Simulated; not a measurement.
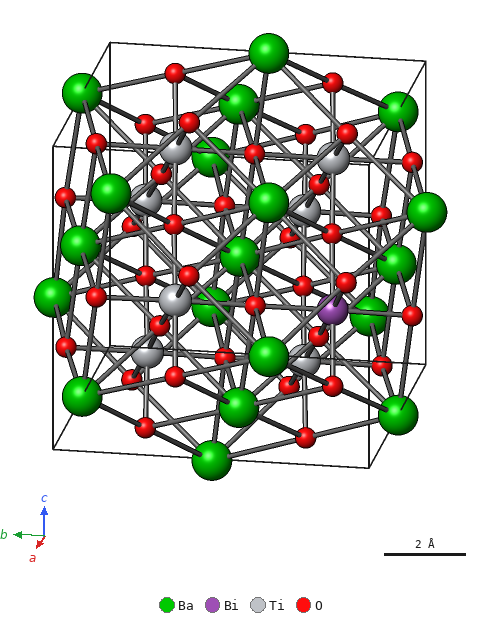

The starting structure (ball-and-stick view of the cell of the calculation, seen at an oblique angle).

Run report: Ba$_{7}$BiTi$_{7}$O$_{24}$ (charge +1), geometry relaxation (part 1 of 2)

- system: Ba$_{7}$BiTi$_{7}$O$_{24}$ (defect cell, 39 atoms in the cell, total charge +1)
- method: DFT, PBEsol, PAW, plane waves

### The input
```yaml
crystal:
  lattice:
    - [7.940420, 0.000000, 0.000000]
    - [0.000000, 7.940420, 0.000000]
    - [0.000000, 0.000000, 7.940420]
  atoms:
    - { symbol: Ba, position: [0.997415, 0.997271, 0.500764] }
    - { symbol: Ba, position: [0.001194, 0.496873, 0.995341] }
    - { symbol: Ba, position: [0.002298, 0.496858, 0.502927] }
    - { symbol: Ba, position: [0.499668, 0.997757, 0.004040] }
    - { symbol: Ba, position: [0.505004, 0.002591, 0.502705] }
    - { symbol: Ba, position: [0.505765, 0.500857, 0.999897] }
    - { symbol: Ba, position: [0.496747, 0.499046, 0.495556] }
    - { symbol: Bi, position: [0.250892, 0.250061, 0.250165], spin: 0.286 }
    - { symbol: Ti, position: [0.253449, 0.247443, 0.750081] }
    - { symbol: Ti, position: [0.246939, 0.748666, 0.249159] }
    - { symbol: Ti, position: [0.252341, 0.746664, 0.752549] }
    - { symbol: Ti, position: [0.747729, 0.250796, 0.252639] }
    - { symbol: Ti, position: [0.750453, 0.249584, 0.747803] }
    - { symbol: Ti, position: [0.750176, 0.746527, 0.252022] }
    - { symbol: Ti, position: [0.748539, 0.752635, 0.750678] }
    - { symbol: O, position: [0.252190, 0.249724, 0.998948], spin: 0.286 }
    - { symbol: O, position: [0.251150, 0.251886, 0.500646], spin: 0.286 }
    - { symbol: O, position: [0.249154, 0.748593, 0.998368] }
    - { symbol: O, position: [0.247584, 0.752801, 0.498831] }
    - { symbol: O, position: [0.747887, 0.245854, 0.998777] }
    - { symbol: O, position: [0.747482, 0.253459, 0.497653] }
    - { symbol: O, position: [0.749164, 0.752937, 0.001224] }
    - { symbol: O, position: [0.749253, 0.751404, 0.501112] }
    - { symbol: O, position: [0.997000, 0.253454, 0.252702], spin: 0.286 }
    - { symbol: O, position: [0.004188, 0.248509, 0.746473] }
    - { symbol: O, position: [0.001743, 0.750126, 0.245713] }
    - { symbol: O, position: [0.002805, 0.748190, 0.752070] }
    - { symbol: O, position: [0.496873, 0.250393, 0.246730], spin: 0.286 }
    - { symbol: O, position: [0.502489, 0.247674, 0.749557] }
    - { symbol: O, position: [0.502939, 0.752273, 0.252796] }
    - { symbol: O, position: [0.496641, 0.747955, 0.750795] }
    - { symbol: O, position: [0.252788, 0.997956, 0.247364], spin: 0.286 }
    - { symbol: O, position: [0.250790, 0.998096, 0.752121] }
    - { symbol: O, position: [0.252288, 0.495303, 0.249432], spin: 0.286 }
    - { symbol: O, position: [0.248186, 0.497865, 0.748787] }
    - { symbol: O, position: [0.751377, 0.003653, 0.252583] }
    - { symbol: O, position: [0.754335, 0.005222, 0.746557] }
    - { symbol: O, position: [0.752521, 0.500976, 0.249291] }
    - { symbol: O, position: [0.750700, 0.502398, 0.749481] }
  symmetry: { detect: false }
kpoints:
  mp_grid: { grid: [1, 1, 1], shift: [0.25, 0.25, 0.25] }
hamiltonian:
  xc: pbesol
total_charge: 1
magnetization:
  spin_polarized: true
scf:
  occupations: { method: fermi_dirac, width: 0.01 }
relax:
  f_tol: 0.03
  max_steps: 80
  escape_saddle: false
  adjacent_minimum: "off"
output:
  forces: true
  eigenvalues: true
  populations: true
  charged_corrections: { epsilon: 300 }
```

Launch command:
```bash
dft run in.yaml --threads 12 --pin off --max-ram 22800MiB --runs-dir r --events-out ev --progress --plain
```

### Log
```
Pseudopotentials: kind: paw
Functional definition: PBEsol
  exchange = pbesol_x
  correlation = pbesol_c
Crystal: 39 atoms, lattice volume = 500.646 Å³
Basis set: ecut = 420 eV, 9795 PW (Γ), exchange–correlation on 108×108×108 points (8 copies of the dense FFT grid, shifted against one another)
Bands: 197, of which v1, the nominal top of the filled ones, is band 156 counted from 1 (155 counted from 0)
Symmetry: 1 space group operations
k-points: 1
Non-local potential: Ba, projectors of the file, l = 0: 3, l = 1: 2, l = 2: 2, l = 3: 2
Non-local potential: Bi, projectors of the file, l = 0: 2, l = 1: 2, l = 2: 2, l = 3: 2
Non-local potential: Ti, projectors of the file, l = 0: 3, l = 1: 2, l = 2: 3, l = 3: 1
Non-local potential: O, projectors of the file, l = 0: 2, l = 1: 2, l = 2: 1
PAW form: soft (Blöchl's): semilocal exchange-correlation on the pseudo side does not see the compensation charge
PAW frozen core: Ba, regenerated for the run's functional, and the local potential with it (the file was generated under x = pbe(κ = 0.804, μ = 0.2195149727645171), c = pbe(β = 0.06672455060314922))
PAW frozen core: Bi, regenerated for the run's functional, and the local potential with it (the file was generated under x = pbe(κ = 0.804, μ = 0.2195149727645171), c = pbe(β = 0.06672455060314922))
PAW frozen core: Ti, regenerated for the run's functional, and the local potential with it (the file was generated under x = pbe(κ = 0.804, μ = 0.2195149727645171), c = pbe(β = 0.06672455060314922))
PAW frozen core: O, regenerated for the run's functional, and the local potential with it (the file was generated under x = pbe(κ = 0.804, μ = 0.2195149727645171), c = pbe(β = 0.06672455060314922))
PAW one-centre angular grid: Ba, 194 points (default); XC on 64 Gauss nodes
PAW one-centre angular grid: Bi, 590 points (default); XC on 64 Gauss nodes
PAW one-centre angular grid: Ti, 590 points (default); XC on 64 Gauss nodes
PAW one-centre angular grid: O, 110 points (default); XC on 64 Gauss nodes
Initial density: superposition of atomic densities (chi_scale 0.1, normalization cell, long waves kept (reshape's long-wave potential 0.25 eV rms))
Starting moments: Σ|m| = 2.002 μB on 7 of 39 sites
Initial wavefunctions: pseudopotential atomic-orbital guess
Functional: x = pbesol(κ = 0.804, μ = 0.12345679012345678), c = pbesol(β = 0.046)
SCF iter   1: F=—  HF=-84123.233948 eV  |F-HF|=—  |Δ(HF+E_count)|=         —  Δρ=3.69e-2 (↑3.29e-2 ↓3.69e-2)  dr2=5.26e1  dr2_m=2.92e-1  M=2.000 μB ∫|m|=2.154 μB  β_m=0.30  ethr=3.10e-3  ⟨swp⟩=8.0  Hψ=1888  notcnv=0  defer=12
Mixer restart at iter 1: flushing history
preconditioner: auto → Resta (q_TF=auto, 2.522 Å⁻¹)  ε∞=5.8  [insulator: Δε(μ)=0.109 eV  Ē_g=11.735 eV  σ=0.010 eV  W_gap=0.99  n_scr=146 (ndim 8)  ℏωp=25.8 eV  f_vac=0.014  D(μ)=0.88/eV (n_scr^D=0)  ε∞_Penn≈5.8]
spin=Collinear: Resta preconditioning applied to the charge; magnetization (m = ρ↑ − ρ↓) channel mixes plain (no charge-response kernel on spin).
SCF iter   2: F=—  HF=-84114.682598 eV  |F-HF|=—  |Δ(HF+E_count)|=    8.55e0  Δρ=2.12e-2 (↑1.88e-2 ↓2.12e-2)  dr2=2.03e1  dr2_m=2.13e-1  M=2.000 μB ∫|m|=2.173 μB  β_m=0.47  ethr=3.10e-3  ⟨swp⟩=2.5  Hψ=675  notcnv=0  defer=68
SCF iter   3: F=—  HF=-84115.436460 eV  |F-HF|=—  |Δ(HF+E_count)|=   7.54e-1  Δρ=2.73e-2 (↑1.03e-2 ↓2.73e-2)  dr2=8.77e0  dr2_m=5.85e-1  M=1.881 μB ∫|m|=2.336 μB  β_m=0.50  ethr=3.10e-3  ⟨swp⟩=4.0  Hψ=631  notcnv=0  defer=67
SCF iter   4: F=—  HF=-84117.690171 eV  |F-HF|=—  |Δ(HF+E_count)|=    2.25e0  Δρ=1.68e-2 (↑9.41e-3 ↓1.68e-2)  dr2=3.56e0  dr2_m=2.56e-1  M=1.547 μB ∫|m|=1.979 μB  β_m=0.56  ethr=2.81e-3  ⟨swp⟩=2.5  Hψ=611  notcnv=0  defer=66
SCF iter   5: F=—  HF=-84118.657932 eV  |F-HF|=—  |Δ(HF+E_count)|=   9.68e-1  Δρ=2.13e-2 (↑1.11e-2 ↓2.13e-2)  dr2=6.84e0  dr2_m=2.08e-1  M=1.312 μB ∫|m|=1.789 μB  β_m=0.47  ethr=1.14e-3  ⟨swp⟩=2.0  Hψ=626  notcnv=0  defer=66
SCF iter   6: F=—  HF=-84118.195918 eV  |F-HF|=—  |Δ(HF+E_count)|=   4.62e-1  Δρ=1.47e-2 (↑4.02e-3 ↓1.47e-2)  dr2=2.17e0  dr2_m=2.06e-1  M=1.999 μB ∫|m|=2.408 μB  β_m=0.53  ethr=1.14e-3  ⟨swp⟩=2.0  Hψ=439  notcnv=0  defer=66
SCF iter   7: F=—  HF=-84118.246367 eV  |F-HF|=—  |Δ(HF+E_count)|=         —  Δρ=1.64e-2 (↑4.14e-3 ↓1.64e-2)  dr2=2.34e0  dr2_m=2.44e-1  M=2.000 μB ∫|m|=2.470 μB  β_m=0.53  ethr=6.94e-4  ⟨swp⟩=2.0  Hψ=476  notcnv=0  defer=67
Mixer restart at iter 7: flushing history
SCF iter   8: F=—  HF=-84118.723466 eV  |F-HF|=—  |Δ(HF+E_count)|=   4.77e-1  Δρ=2.30e-2 (↑1.85e-2 ↓2.30e-2)  dr2=1.03e1  dr2_m=2.35e-1  M=0.166 μB ∫|m|=0.892 μB  β_m=0.35  ethr=6.94e-4  ⟨swp⟩=2.0  Hψ=625  notcnv=0  defer=67  recentre
SCF iter   9: F=—  HF=-84118.161190 eV  |F-HF|=—  |Δ(HF+E_count)|=   5.62e-1  Δρ=1.20e-2 (↑3.52e-3 ↓1.20e-2)  dr2=1.40e0  dr2_m=1.28e-1  M=2.000 μB ∫|m|=2.449 μB  β_m=0.35  ethr=6.94e-4  ⟨swp⟩=2.0  Hψ=677  notcnv=0  defer=68
SCF iter  10: F=—  HF=-84118.081331 eV  |F-HF|=—  |Δ(HF+E_count)|=   7.99e-2  Δρ=5.57e-3 (↑2.68e-3 ↓5.57e-3)  dr2=3.14e-1  dr2_m=3.19e-2  M=2.000 μB ∫|m|=2.436 μB  β_m=0.31  ethr=4.48e-4  ⟨swp⟩=1.0  Hψ=394  notcnv=0  defer=68
SCF iter  11: F=—  HF=-84118.064232 eV  |F-HF|=—  |Δ(HF+E_count)|=   1.71e-2  Δρ=3.00e-3 (↑2.09e-3 ↓3.00e-3)  dr2=9.45e-2  dr2_m=1.59e-2  M=2.000 μB ∫|m|=2.449 μB  β_m=0.31  ethr=1.01e-4  ⟨swp⟩=2.0  Hψ=419  notcnv=0  defer=68
SCF iter  12: F=—  HF=-84118.072421 eV  |F-HF|=—  |Δ(HF+E_count)|=         —  Δρ=2.49e-3 (↑1.78e-3 ↓2.49e-3)  dr2=2.77e-2  dr2_m=1.76e-2  M=2.000 μB ∫|m|=2.507 μB  β_m=0.31  ethr=3.03e-5  ⟨swp⟩=1.5  Hψ=395  notcnv=0  defer=68
Mixer restart at iter 12: flushing history
SCF iter  13: F=—  HF=-84118.073377 eV  |F-HF|=—  |Δ(HF+E_count)|=   9.56e-4  Δρ=1.88e-3 (↑1.40e-3 ↓1.88e-3)  dr2=1.80e-2  dr2_m=1.04e-2  M=2.000 μB ∫|m|=2.524 μB  β_m=0.66  ethr=8.86e-6  ⟨swp⟩=2.0  Hψ=714  notcnv=0  defer=68
SCF iter  14: F=—  HF=-84118.082704 eV  |F-HF|=—  |Δ(HF+E_count)|=   9.33e-3  Δρ=4.91e-4 (↑3.68e-4 ↓4.91e-4)  dr2=4.49e-3  dr2_m=3.27e-4  M=2.000 μB ∫|m|=2.578 μB  β_m=0.69  ethr=5.76e-6  ⟨swp⟩=2.0  Hψ=718  notcnv=0  defer=68
SCF iter  15: F=—  HF=-84118.084766 eV  |F-HF|=—  |Δ(HF+E_count)|=   2.06e-3  Δρ=3.56e-4 (↑2.20e-4 ↓3.56e-4)  dr2=1.58e-3  dr2_m=1.63e-4  M=2.000 μB ∫|m|=2.590 μB  β_m=0.79  ethr=1.44e-6  ⟨swp⟩=2.0  Hψ=720  notcnv=0  defer=68
SCF iter  16: F=—  HF=-84118.085729 eV  |F-HF|=—  |Δ(HF+E_count)|=   9.63e-4  Δρ=2.33e-4 (↑1.65e-4 ↓2.33e-4)  dr2=8.72e-4  dr2_m=3.63e-5  M=2.000 μB ∫|m|=2.589 μB  β_m=0.76  ethr=5.06e-7  ⟨swp⟩=2.0  Hψ=630  notcnv=0  defer=68
SCF iter  17: F=—  HF=-84118.086103 eV  |F-HF|=—  |Δ(HF+E_count)|=   3.74e-4  Δρ=1.03e-4 (↑7.94e-5 ↓1.03e-4)  dr2=2.12e-4  dr2_m=8.82e-6  M=2.000 μB ∫|m|=2.588 μB  β_m=0.85  ethr=2.79e-7  ⟨swp⟩=2.0  Hψ=628  notcnv=0  defer=68
SCF iter  18: F=—  HF=-84118.086333 eV  |F-HF|=—  |Δ(HF+E_count)|=   2.31e-4  Δρ=7.75e-5 (↑6.13e-5 ↓7.75e-5)  dr2=1.14e-4  dr2_m=4.50e-6  M=2.000 μB ∫|m|=2.588 μB  β_m=0.82  ethr=6.78e-8  ⟨swp⟩=2.0  Hψ=577  notcnv=0  defer=68
SCF iter  19: F=—  HF=-84118.086396 eV  |F-HF|=—  |Δ(HF+E_count)|=   6.27e-5  Δρ=4.93e-5 (↑2.52e-5 ↓4.93e-5)  dr2=2.63e-5  dr2_m=2.67e-6  M=2.000 μB ∫|m|=2.588 μB  β_m=0.83  ethr=3.65e-8  ⟨swp⟩=2.0  Hψ=590  notcnv=0  defer=68
SCF iter  20: F=—  HF=-84118.086409 eV  |F-HF|=—  |Δ(HF+E_count)|=   1.34e-5  Δρ=2.68e-5 (↑2.44e-5 ↓2.68e-5)  dr2=1.26e-5  dr2_m=2.47e-7  M=2.000 μB ∫|m|=2.588 μB  β_m=0.67  ethr=8.42e-9  ⟨swp⟩=2.0  Hψ=614  notcnv=0  defer=68
relax step   1: F+E_penalty+E_count = -84118.08641017 eV  Δ(F+E_penalty+E_count) = +0.000e0 eV  max|allowed force component| = 3.605e0 eV/Å  Δτ_max = 0.0000 Å  (22 SCF iters, dr2 threshold 2.25e-5 eV, accepted)
Initial density: handed on by an earlier stage of this run
Starting moments: Σ|m| = 2.002 μB on 7 of 39 sites; this step starts from the density that it was given
Initial wavefunctions: those handed on with the density
preconditioner: auto → Kerker (q_TF=auto, 2.522 Å⁻¹)  [metal: Δε(μ)=0.019 eV  Ē_g=12.601 eV  σ=0.010 eV  W_gap=0.45  n_scr=146 (ndim 8)  ℏωp=26.6 eV  f_vac=0.034  D(μ)=40.14/eV (n_scr^D=460)]
spin=Collinear: Kerker preconditioning applied to the charge; magnetization (m = ρ↑ − ρ↓) channel mixes plain (no charge-response kernel on spin).
relax step   2: F+E_penalty+E_count = -84119.05769281 eV  Δ(F+E_penalty+E_count) = -9.713e-1 eV  max|allowed force component| = 9.935e-1 eV/Å  Δτ_max = 0.1953 Å  (16 SCF iters, dr2 threshold 1.00e-4 eV, accepted)
preconditioner: auto → Kerker (q_TF=auto, 2.522 Å⁻¹)  [metal: Δε(μ)=0.010 eV  Ē_g=12.668 eV  σ=0.010 eV  W_gap=0.23  n_scr=146 (ndim 8)  ℏωp=26.6 eV  f_vac=0.029  D(μ)=60.63/eV (n_scr^D=846)]
spin=Collinear: Kerker preconditioning applied to the charge; magnetization (m = ρ↑ − ρ↓) channel mixes plain (no charge-response kernel on spin).
preconditioner: auto → Resta (q_TF=auto, 2.522 Å⁻¹)  ε∞=5.4  [insulator: Δε(μ)=0.112 eV  Ē_g=12.683 eV  σ=0.010 eV  W_gap=0.51  n_scr=146 (ndim 8)  ℏωp=26.6 eV  f_vac=0.030  D(μ)=59.81/eV (n_scr^D=846)  ε∞_Penn≈5.4]
spin=Collinear: Resta preconditioning applied to the charge; magnetization (m = ρ↑ − ρ↓) channel mixes plain (no charge-response kernel on spin).
Mixer restart at iter 3: flushing history
relax step   3: F+E_penalty+E_count = -84119.32565880 eV  Δ(F+E_penalty+E_count) = -2.680e-1 eV  max|allowed force component| = 2.485e-1 eV/Å  Δτ_max = 0.1151 Å  (11 SCF iters, dr2 threshold 6.17e-5 eV, accepted)
preconditioner: auto → Kerker (q_TF=auto, 2.522 Å⁻¹)  [metal: Δε(μ)=0.005 eV  Ē_g=12.729 eV  σ=0.010 eV  W_gap=0.13  n_scr=146 (ndim 8)  ℏωp=26.6 eV  f_vac=0.032  D(μ)=54.45/eV (n_scr^D=738)]
spin=Collinear: Kerker preconditioning applied to the charge; magnetization (m = ρ↑ − ρ↓) channel mixes plain (no charge-response kernel on spin).
relax step   4: F+E_penalty+E_count = -84119.40907783 eV  Δ(F+E_penalty+E_count) = -8.342e-2 eV  max|allowed force component| = 2.500e-1 eV/Å  Δτ_max = 0.0989 Å  (13 SCF iters, dr2 threshold 3.86e-6 eV, accepted)
preconditioner: auto → Kerker (q_TF=auto, 2.522 Å⁻¹)  [metal: Δε(μ)=0.008 eV  Ē_g=12.944 eV  σ=0.010 eV  W_gap=0.20  n_scr=146 (ndim 8)  ℏωp=26.6 eV  f_vac=0.032  D(μ)=53.14/eV (n_scr^D=738)]
spin=Collinear: Kerker preconditioning applied to the charge; magnetization (m = ρ↑ − ρ↓) channel mixes plain (no charge-response kernel on spin).
Mixer restart at iter 4: flushing history
relax step   5: F+E_penalty+E_count = -84118.62563552 eV  Δ(F+E_penalty+E_count) = +7.834e-1 eV  max|allowed force component| = 2.155e0 eV/Å  Δτ_max = 0.1965 Å  (15 SCF iters, dr2 threshold 3.91e-6 eV, rejected (line search))
preconditioner: auto → Kerker (q_TF=auto, 2.522 Å⁻¹)  [metal: Δε(μ)=0.005 eV  Ē_g=12.958 eV  σ=0.010 eV  W_gap=0.13  n_scr=146 (ndim 8)  ℏωp=26.6 eV  f_vac=0.032  D(μ)=54.66/eV (n_scr^D=738)]
spin=Collinear: Kerker preconditioning applied to the charge; magnetization (m = ρ↑ − ρ↓) channel mixes plain (no charge-response kernel on spin).
Mixer restart at iter 4: flushing history
SCF iter  10: F=—  HF=-84119.463660 eV  |F-HF|=—  |Δ(HF+E_count)|=   5.67e-6  Δρ=4.05e-5 (↑1.46e-5 ↓4.05e-5)  dr2=7.59e-6  dr2_m=2.49e-6  M=2.000 μB ∫|m|=2.540 μB  β_m=0.95  ethr=6.22e-9  ⟨swp⟩=2.0  Hψ=707  notcnv=0  defer=66
SCF iter  11: F=—  HF=-84119.463662 eV  |F-HF|=—  |Δ(HF+E_count)|=   2.02e-6  Δρ=1.78e-5 (↑9.48e-6 ↓1.78e-5)  dr2=3.50e-6  dr2_m=4.99e-7  M=2.000 μB ∫|m|=2.540 μB  β_m=0.97  ethr=2.43e-9  ⟨swp⟩=2.0  Hψ=577  notcnv=0  defer=66
SCF iter  12: F=—  HF=-84119.463662 eV  |F-HF|=—  |Δ(HF+E_count)|=   1.88e-7  Δρ=4.95e-6 (↑4.12e-6 ↓4.95e-6)  dr2=7.90e-7  dr2_m=2.24e-8  M=2.000 μB ∫|m|=2.540 μB  β_m=0.99  ethr=1.12e-9  ⟨swp⟩=2.0  Hψ=571  notcnv=0  defer=66
SCF iter  13: F=—  HF=-84119.463662 eV  |F-HF|=—  |Δ(HF+E_count)|=   3.88e-8  Δρ=5.08e-6 (↑3.24e-6 ↓5.08e-6)  dr2=3.17e-7  dr2_m=3.63e-8  M=2.000 μB ∫|m|=2.540 μB  β_m=0.96  ethr=2.53e-10  ⟨swp⟩=2.0  Hψ=707  notcnv=0  defer=66
SCF iter  14: F=—  HF=-84119.463662 eV  |F-HF|=—  |Δ(HF+E_count)|=   1.53e-8  Δρ=2.09e-6 (↑1.64e-6 ↓2.09e-6)  dr2=1.05e-7  dr2_m=3.06e-9  M=2.000 μB ∫|m|=2.540 μB  β_m=0.94  ethr=1.02e-10  ⟨swp⟩=2.0  Hψ=699  notcnv=0  defer=66
SCF iter  15: F=—  HF=-84119.463662 eV  |F-HF|=—  |Δ(HF+E_count)|=   2.37e-9  Δρ=1.24e-6 (↑8.12e-7 ↓1.24e-6)  dr2=2.38e-8  dr2_m=1.50e-9  M=2.000 μB ∫|m|=2.540 μB  β_m=0.97  ethr=3.38e-11  ⟨swp⟩=2.0  Hψ=703  notcnv=0  defer=66
SCF iter  16: F=-84119.463662 eV  HF=-84119.463662 eV  |F-HF|=8.77e-9  |Δ(HF+E_count)|=   3.61e-9  Δρ=8.89e-7 (↑6.64e-7 ↓8.89e-7)  dr2=1.14e-8  dr2_m=4.82e-10  M=2.000 μB ∫|m|=2.540 μB  ethr=7.63e-12  ⟨swp⟩=13.0  Hψ=1818  notcnv=0
SCF 6 converged in 16 iterations: F = -84119.463662 eV  dr2 = 1.14e-8
  greatest PAW one-centre occupation: 0.999 electrons in one spin orbital (limit 2), on the Ti atom at site 10 (counted from 0), in its partial waves of l = 0
relax step   6: F+E_penalty+E_count = -84119.46366203 eV  Δ(F+E_penalty+E_count) = -5.458e-2 eV  max|allowed force component| = 8.136e-2 eV/Å  Δτ_max = 0.0701 Å  (16 SCF iters, accepted)
SCF iter   1: F=—  HF=-84119.472445 eV  |F-HF|=—  |Δ(HF+E_count)|=         —  Δρ=1.01e-3 (↑8.64e-4 ↓1.01e-3)  dr2=1.34e-2  dr2_m=6.20e-4  M=2.000 μB ∫|m|=2.541 μB  β_m=0.65  ethr=7.19e-5  ⟨swp⟩=3.0  Hψ=732  notcnv=0  defer=66
preconditioner: auto → Resta (q_TF=auto, 2.522 Å⁻¹)  ε∞=5.3  [insulator: Δε(μ)=0.102 eV  Ē_g=12.776 eV  σ=0.010 eV  W_gap=0.53  n_scr=146 (ndim 8)  ℏωp=26.6 eV  f_vac=0.032  D(μ)=56.64/eV (n_scr^D=750)  ε∞_Penn≈5.3]
spin=Collinear: Resta preconditioning applied to the charge; magnetization (m = ρ↑ − ρ↓) channel mixes plain (no charge-response kernel on spin).
SCF iter   2: F=—  HF=-84119.471979 eV  |F-HF|=—  |Δ(HF+E_count)|=   4.66e-4  Δρ=4.82e-4 (↑4.24e-4 ↓4.82e-4)  dr2=2.78e-3  dr2_m=2.24e-4  M=2.000 μB ∫|m|=2.542 μB  β_m=0.50  ethr=4.28e-6  ⟨swp⟩=2.0  Hψ=779  notcnv=0  defer=69
SCF iter   3: F=—  HF=-84119.471615 eV  |F-HF|=—  |Δ(HF+E_count)|=   3.64e-4  Δρ=2.35e-4 (↑2.05e-4 ↓2.35e-4)  dr2=5.99e-4  dr2_m=5.63e-5  M=2.000 μB ∫|m|=2.542 μB  β_m=0.58  ethr=8.91e-7  ⟨swp⟩=2.0  Hψ=719  notcnv=0  defer=69
SCF iter   4: F=—  HF=-84119.471515 eV  |F-HF|=—  |Δ(HF+E_count)|=   9.97e-5  Δρ=5.63e-5 (↑5.42e-5 ↓5.63e-5)  dr2=3.93e-5  dr2_m=4.77e-6  M=2.000 μB ∫|m|=2.542 μB  β_m=0.64  ethr=1.92e-7  ⟨swp⟩=2.0  Hψ=682  notcnv=0  defer=69
SCF iter   5: F=—  HF=-84119.471518 eV  |F-HF|=—  |Δ(HF+E_count)|=   2.47e-6  Δρ=2.40e-5 (↑1.91e-5 ↓2.40e-5)  dr2=6.01e-6  dr2_m=5.41e-7  M=2.000 μB ∫|m|=2.542 μB  β_m=0.69  ethr=1.26e-8  ⟨swp⟩=2.0  Hψ=525  notcnv=0  defer=69
SCF iter   6: F=—  HF=-84119.471519 eV  |F-HF|=—  |Δ(HF+E_count)|=   1.62e-6  Δρ=1.01e-5 (↑7.80e-6 ↓1.01e-5)  dr2=1.14e-6  dr2_m=8.96e-8  M=2.000 μB ∫|m|=2.542 μB  β_m=0.73  ethr=1.93e-9  ⟨swp⟩=2.0  Hψ=707  notcnv=0  defer=69
SCF iter   7: F=—  HF=-84119.471520 eV  |F-HF|=—  |Δ(HF+E_count)|=   3.11e-7  Δρ=4.73e-6 (↑3.83e-6 ↓4.73e-6)  dr2=3.18e-7  dr2_m=2.65e-8  M=2.000 μB ∫|m|=2.542 μB  β_m=0.76  ethr=3.66e-10  ⟨swp⟩=2.0  Hψ=699  notcnv=0  defer=69
SCF iter   8: F=—  HF=-84119.471520 eV  |F-HF|=—  |Δ(HF+E_count)|=   1.29e-8  Δρ=2.24e-6 (↑2.16e-6 ↓2.24e-6)  dr2=1.07e-7  dr2_m=3.27e-9  M=2.000 μB ∫|m|=2.542 μB  β_m=0.75  ethr=1.02e-10  ⟨swp⟩=2.0  Hψ=688  notcnv=0  defer=69
SCF iter   9: F=-84119.471520 eV  HF=-84119.471520 eV  |F-HF|=5.66e-9  |Δ(HF+E_count)|=   1.02e-8  Δρ=1.36e-6 (↑6.96e-7 ↓1.36e-6)  dr2=2.26e-8  dr2_m=1.30e-9  M=2.000 μB ∫|m|=2.542 μB  ethr=3.21e-11  ⟨swp⟩=12.0  Hψ=2029  notcnv=0
SCF 7 converged in 9 iterations: F = -84119.471520 eV  dr2 = 2.26e-8
  greatest PAW one-centre occupation: 0.999 electrons in one spin orbital (limit 2), on the Ti atom at site 13 (counted from 0), in its partial waves of l = 0
relax step   7: F+E_penalty+E_count = -84119.47151976 eV  Δ(F+E_penalty+E_count) = -7.858e-3 eV  max|allowed force component| = 2.153e-2 eV/Å  Δτ_max = 0.0179 Å  (9 SCF iters, accepted)
```
